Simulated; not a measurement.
```sh
dft run in.yaml --threads 2 --pin off --events-out ev --progress --plain --max-ram 32768MiB --backend cpu
```

```yaml
crystal:
  periodic: [false, false, false]
  atoms:
    - {symbol: C, position_ang: [-0.003866, 0.113173, -2.665421]}
    - {symbol: F, position_ang: [-0.294948, -1.146537, -2.193589]}
    - {symbol: H, position_ang: [0.957358, 0.087211, -3.183706]}
    - {symbol: H, position_ang: [0.047374, 0.807035, -1.823293]}
    - {symbol: H, position_ang: [-0.789686, 0.426126, -3.356647]}
basis:
  gaussian: {orbitals: "def2-TZVPPD.json"}
hamiltonian: {xc: {name: B97M-V}}
```

What structure does this define?

Formula CH3F. The point group is C3v. Coordination: 1 C tetrahedral.

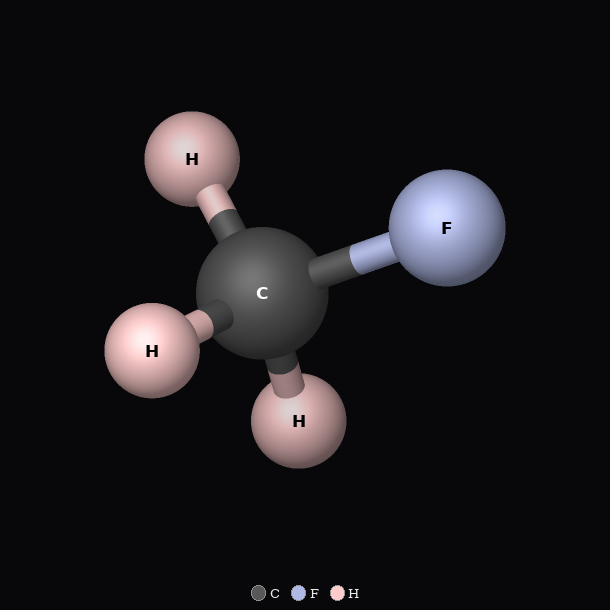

The B97M-V/def2-TZVPPD run behind this (5 atoms in its input) took 3.4 s of wall time on 2 threads (processor not recorded). The program was a development build.
